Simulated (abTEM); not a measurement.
# Diffracted beams against thickness: ZnNi₃C along [001]

ZnNi₃C (space group Pm3̄m, No. 221); a = 3.784 Å. A parallel beam of 300 keV electrons enters along [001]; the intensities behind ever thicker crystals come from a multislice simulation (abTEM), averaged over 3 snapshots of vibrating atoms. Each diffracted beam stands for itself alone; its equivalents by symmetry are as strong.

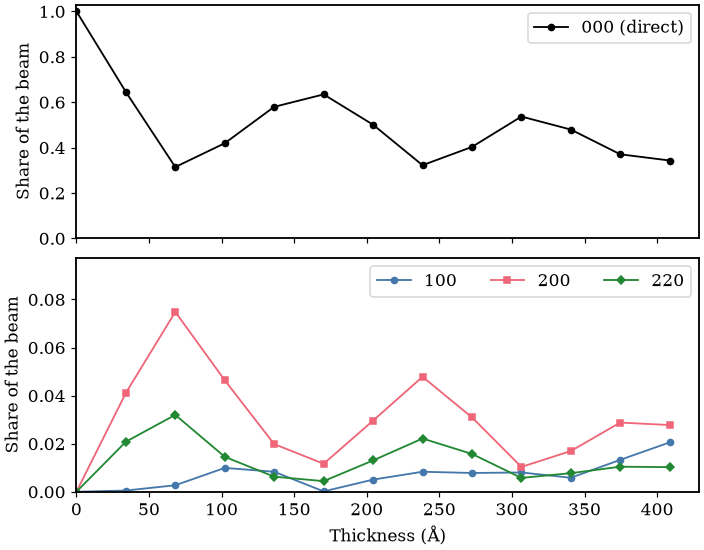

The direct beam falls to 31 % near 68 Å and is back at 63 % near 170 Å. This swing comes from repeated scattering: what leaves the direct beam returns to it further down. The strongest diffracted beam, 200, reaches 7.5 % at 68 Å. The potential includes the change by bonding. With free atoms instead, the largest difference among the thicknesses shown is on 000 at 409 Å: 26.5 instead of 34.3 %. The points lie 34 Å apart, so quicker swings would not show. Whether ZnNi₃C takes this structure at room conditions isn't tested here.

The run (abTEM, diffraction pattern, ZnNi3C) took 79 s on 1 thread of Arm Neoverse N1, shared host.
